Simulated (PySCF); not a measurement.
## Run report: SnO, single-point calculation

The run: single-point calculation of SnO (tin(ii) oxide). Method and program: CCSDT(Q)/STO-6G, RHF (PySCF 2.14.0).

The geometry comes from this level: PBE0-D4/def2-TZVP.

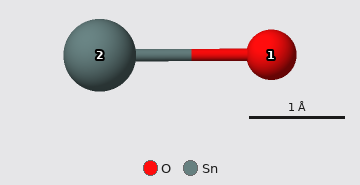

Figure 1. The input geometry (ball-and-stick view, seen at a tilt; atoms are numbered from 1 in the order of the input). Sticks mark near contacts.

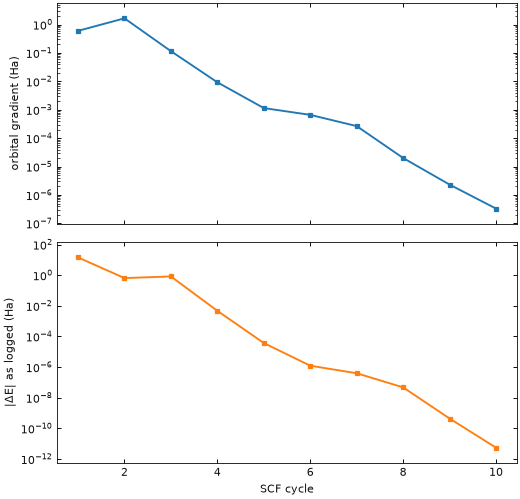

Figure 2. Convergence of the self-consistent field: orbital gradient and size of the energy change against the SCF cycle. The residual comes down, with one marked jump up, by a factor of about 3, at step 2.

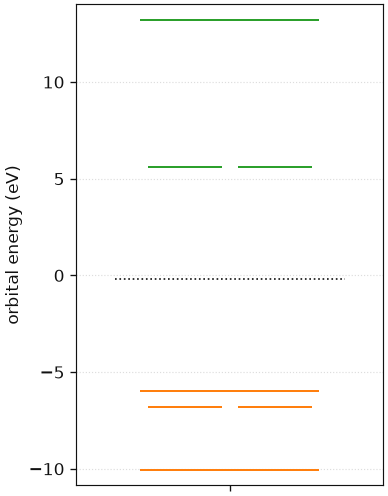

Figure 3. Orbital energies near the frontier (SCF reference); the dotted line parts filled from empty levels, and levels within 0.02 eV of each other stand side by side. Highest filled −5.96 eV, lowest empty 5.63 eV, 11.59 eV apart.

These pictures come from the run below.

**Input (job.py)**
```python
from pyscf import gto, cc

mol = gto.M(
    atom='''
O    0.000000   0.000000  -0.007080
Sn   0.000000   0.000000   1.810660
''',
    verbose=4,
    charge=0,
    basis='sto-6g',
    spin=0,
    max_memory=1860,
)

mf = mol.RHF()
mf.conv_tol = 1e-10
mf.kernel()
if not mf.converged:
    mf = mf.newton().run(mf.mo_coeff, mf.mo_occ)

mycc = cc.CCSDT(mf, frozen=19)
mycc.kernel()
e_bracket, e_q = mycc.ccsdt_q()
etot = mycc.e_tot + e_q
print('E = %.10f Eh' % etot)
```

Launch command:
```bash
OMP_NUM_THREADS=1 python job.py
```

**What the program printed**
```
PySCF version 2.14.0

[INPUT] num. atoms = 2
[INPUT] num. electrons = 58
[INPUT] charge = 0
[INPUT] spin (= nelec alpha-beta = 2S) = 0
[INPUT] symmetry False subgroup None
[INPUT] Mole.unit = angstrom
[INPUT] Symbol           X                Y                Z      unit          X                Y                Z       unit  Magmom
[INPUT]  1 O      0.000000000000   0.000000000000  -0.007080000000 AA    0.000000000000   0.000000000000  -0.013379260962 Bohr   0.0
[INPUT]  2 Sn     0.000000000000   0.000000000000   1.810660000000 AA    0.000000000000   0.000000000000   3.421651504705 Bohr   0.0

nuclear repulsion = 116.447283092191
number of shells = 14
number of NR pGTOs = 192
number of NR cGTOs = 32
basis = sto-6g
ecp = {}

******** <class 'pyscf.scf.hf.RHF'> ********
method = RHF
initial guess = minao
damping factor = 0
level_shift factor = 0
DIIS = <class 'pyscf.scf.diis.CDIIS'>
diis_start_cycle = 1
diis_space = 8
diis_damp = 0
SCF conv_tol = 1e-10
SCF conv_tol_grad = None
SCF max_cycles = 50
direct_scf = True
direct_scf_tol = 1e-13
Set gradient conv threshold to 1e-05
Initial guess from minao.
init E= -6054.09141018188
  HOMO = -0.575506875691339  LUMO = -0.29235497353057  gap/eV = 7.70496
cycle= 1 E= -6068.59763864684  delta_E= -14.5  |g|= 0.602  |ddm|= 2.05
  HOMO = -0.0331170644445269  LUMO = 0.279629188666227  gap/eV = 8.51026
cycle= 2 E= -6067.94773605311  delta_E= 0.65  |g|= 1.66  |ddm|= 2.61
  HOMO = -0.195794565470132  LUMO = 0.201618073792956  gap/eV = 10.81415
cycle= 3 E= -6068.77777805419  delta_E= -0.83  |g|= 0.116  |ddm|= 1.61
  HOMO = -0.220454666304558  LUMO = 0.209826458540251  gap/eV = 11.70855
cycle= 4 E= -6068.7825067671  delta_E= -0.00473  |g|= 0.0093  |ddm|= 0.158
  HOMO = -0.219226448695613  LUMO = 0.206729825685956  gap/eV = 11.59086
cycle= 5 E= -6068.78254411004  delta_E= -3.73e-05  |g|= 0.00115  |ddm|= 0.0163
  HOMO = -0.219299286727367  LUMO = 0.207012917336026  gap/eV = 11.60055
cycle= 6 E= -6068.7825453427  delta_E= -1.23e-06  |g|= 0.000664  |ddm|= 0.00376
  HOMO = -0.219177355534372  LUMO = 0.206930107522973  gap/eV = 11.59497
cycle= 7 E= -6068.78254573981  delta_E= -3.97e-07  |g|= 0.000267  |ddm|= 0.00254
  HOMO = -0.21912605891301  LUMO = 0.206922228012646  gap/eV = 11.59336
cycle= 8 E= -6068.78254578707  delta_E= -4.73e-08  |g|= 2.01e-05  |ddm|= 0.000964
  HOMO = -0.219120115252113  LUMO = 0.206918827987369  gap/eV = 11.59311
cycle= 9 E= -6068.78254578751  delta_E= -4.4e-10  |g|= 2.33e-06  |ddm|= 0.000105
  HOMO = -0.21911982312755  LUMO = 0.206918337364206  gap/eV = 11.59309
cycle= 10 E= -6068.78254578752  delta_E= -5.46e-12  |g|= 3.33e-07  |ddm|= 7.09e-06
  HOMO = -0.219119908196523  LUMO = 0.206918452832613  gap/eV = 11.59309
Extra cycle  E= -6068.78254578752  delta_E= -2.73e-12  |g|= 3.52e-07  |ddm|= 9.24e-07
converged SCF energy = -6068.78254578752

******** <class 'pyscf.cc.rccsdt.RCCSDT'> ********
RCCSDT nocc = 10, nmo = 13
Allocating only the i<=j<=k part of the T3 amplitude in memory
frozen orbitals 19
max_cycle = 50
conv_tol = 1e-07
conv_tol_normt = 1e-06
diis with the T3 amplitude
diis_space = 6
diis_start_cycle = 0
diis_start_energy_diff = 1e+09
einsum_backend: numpy
_make_eris_incore_RCCSDT
blksize  8    blksize_oovv  4    blksize_oooo  4    blksize_vvvv  1

WARN: A large `blksize` is being used, which may cause large memory consumption
      for storing contraction intermediates. If memory is sufficient, consider using
      `pyscf.cc.rccsdt_highm.RCCSDT` instead.

Approximate memory usage estimate
    T3 memory                46.4 KB
    R3 memory                46.4 KB
    Symmetrized T3 memory    23.2 KB
    ERIs memory               223 KB
    T1-ERIs memory            223 KB
    Intermediates memory      223 KB
    Block workspace          47.2 KB
    T3 einsum buffer         47.2 KB
Total estimated memory        880 KB
Init t2, MP2 energy = -6068.957835858068  E_corr(MP2) -0.175290070549
Init E_corr(RCCSDT) = -0.175290070548543
cycle =  1  E_corr(RCCSDT) = -0.091938466126  dE =  8.335160442240e-02  norm(d tamps) = 2.81432844e-01
cycle =  2  E_corr(RCCSDT) = -0.232425078965  dE = -1.404866128389e-01  norm(d tamps) = 4.31238245e-01
cycle =  3  E_corr(RCCSDT) = -0.173294252783  dE =  5.913082618218e-02  norm(d tamps) = 5.20663436e-01
cycle =  4  E_corr(RCCSDT) = -0.168426978655  dE =  4.867274128130e-03  norm(d tamps) = 4.21695773e-02
cycle =  5  E_corr(RCCSDT) = -0.169336876492  dE = -9.098978375467e-04  norm(d tamps) = 1.56292073e-02
cycle =  6  E_corr(RCCSDT) = -0.171707097563  dE = -2.370221070877e-03  norm(d tamps) = 2.14897492e-02
cycle =  7  E_corr(RCCSDT) = -0.172636481287  dE = -9.293837242530e-04  norm(d tamps) = 4.03719809e-03
cycle =  8  E_corr(RCCSDT) = -0.172288726844  dE =  3.477544431182e-04  norm(d tamps) = 2.20064979e-03
cycle =  9  E_corr(RCCSDT) = -0.172314382852  dE = -2.565600737567e-05  norm(d tamps) = 3.54605619e-04
cycle = 10  E_corr(RCCSDT) = -0.172324200819  dE = -9.817967392023e-06  norm(d tamps) = 7.39694745e-05
cycle = 11  E_corr(RCCSDT) = -0.172317211870  dE =  6.988948806935e-06  norm(d tamps) = 4.26946441e-05
cycle = 12  E_corr(RCCSDT) = -0.172320643007  dE = -3.431136483739e-06  norm(d tamps) = 1.88470060e-05
cycle = 13  E_corr(RCCSDT) = -0.172320982295  dE = -3.392878074049e-07  norm(d tamps) = 2.93535982e-06
cycle = 14  E_corr(RCCSDT) = -0.172321017733  dE = -3.543877508116e-08  norm(d tamps) = 1.13187409e-06
cycle = 15  E_corr(RCCSDT) = -0.172321034525  dE = -1.679120875675e-08  norm(d tamps) = 2.34479113e-07
RCCSDT converged
E(RCCSDT) = -6068.954866822044   E_corr = -0.1723210345245378
E_corr(same-spin) = -0.0350765257096305
E_corr(oppo-spin) = -0.137244508814907
_make_eris_incore_RCCSDT
[Q] correction =  1.153971750668e-02    (Q) correction =  2.887266308379e-03
E = -6068.9519795557 Eh
```

**Summary**

```json
{"quantity": "outcome", "value": "converged"}
{"quantity": "total energy", "value": "−6068.951980 hartree"}
{"quantity": "SCF energy", "value": "−6068.782546 hartree"}
{"quantity": "correlation energy", "value": "−0.169434 hartree"}
{"quantity": "basis functions", "value": "32"}
{"quantity": "T1 diagnostic", "value": "0.033"}
{"quantity": "HOMO of the SCF reference", "value": "−5.96 eV"}
{"quantity": "LUMO of the SCF reference", "value": "5.63 eV"}
{"quantity": "hardware", "value": "1 thread of Arm Neoverse V1, 24 GiB of memory available, shared host"}
{"quantity": "wall time", "value": "5.1 s"}
{"quantity": "peak memory", "value": "0.12 GiB"}
```

**Remarks**

Also noted for this run: large T1 diagnostic; no relativistic term for heavy atoms.
